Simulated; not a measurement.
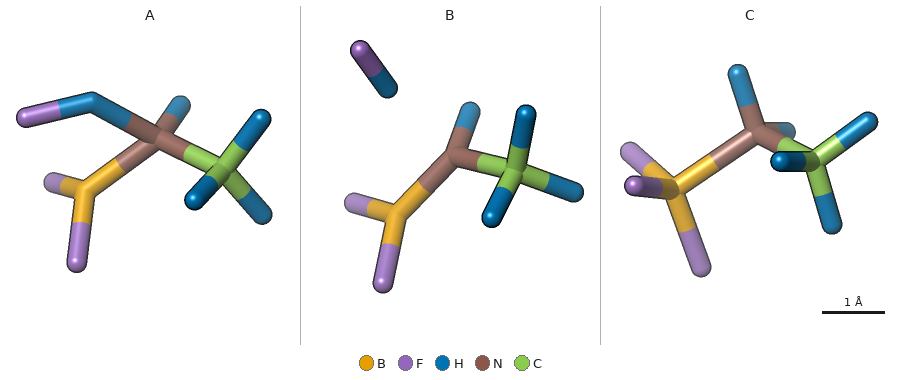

Three geometries of CH5BF3N: a saddle point and the two minima that it joins, in shuffled order. The picture is a stick view, seen at a tilt. Sticks join atoms that are closer than about 1.2 times the sum of their covalent radii (a little more with hydrogen).

Stationary points at PBE0-D4/def2-TZVP, single-point energies with CCSD(T)/CBS (def2-TZVPP where no basis is named). The energies are electronic, without zero-point or thermal terms, and both ends are the minima reached downhill from the saddle, with any fragments still in contact. CCSD(T)/CBS stands for a frozen-core estimate: MP2 correlation extrapolated from def2-TZVPP and def2-QZVPP, CCSD(T) minus MP2 from the smaller set.

Identify the saddle point and describe the reaction.

Answer. Frame A is the saddle point. Counted by bonded pieces, C holds CH₅BF₃N and B holds CH₄BF₂N + HF. From C over the saddle to B, a bond forms: F–H (2.62 → 1.09 → 0.94 Å). Bonds break: B–F (1.37 → 1.84 → 3.37 Å), H–N (1.02 → 1.37 → 1.82 Å). The saddle has one imaginary mode, 813i cm⁻¹. With CCSD(T)/CBS the barrier is 1.84 eV from C and 0.69 eV from B, and B lies 1.15 eV above C.

Time and hardware: 3 of the runs behind this (PBE0-D4/def2-TZVP vibrational analysis; inputs of 11 atoms) took 77 to 81 s of wall time each, on 8 threads of Arm Neoverse V2. Launch command: `dft run in.yaml --threads 8 --pin off --events-out ev --progress --plain --max-ram 19148MiB`. The hosts were shared, and the program was a development build.
